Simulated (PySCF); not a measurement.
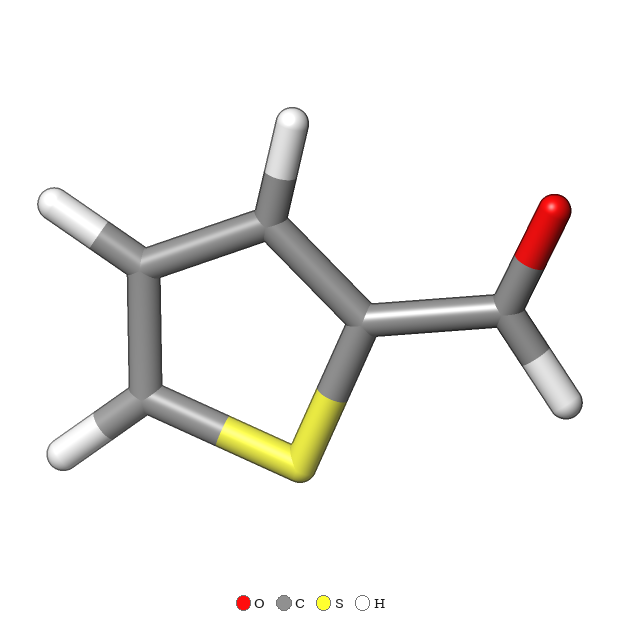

A stick model of a molecule. Every bond is drawn as one stick, whatever its order.

The geometry was computed by an optimisation with PBE0-D3(BJ)/def2-SVP. No frequency run is at hand to confirm it as a minimum.

**Give the formula.**

C₅H₄OS, 11 atoms: 5 carbon, 4 hydrogen, 1 oxygen and 1 sulfur.

**Write the SMILES.**

O=Cc1cccs1

**Give the symmetry (Schoenflies symbol).**

Cs.

**Describe its rings.**

Independent rings (smallest set): 1 of 5 members, 1 of them aromatic.

**Count the bonded pairs by element.**

4 C–C, 4 C–H, 2 C–S, 1 C–O.

The PBE0-D3(BJ)/def2-SVP geometry optimisation behind this (11 atoms in its input) took 23 s of wall time on one thread (processor not recorded).
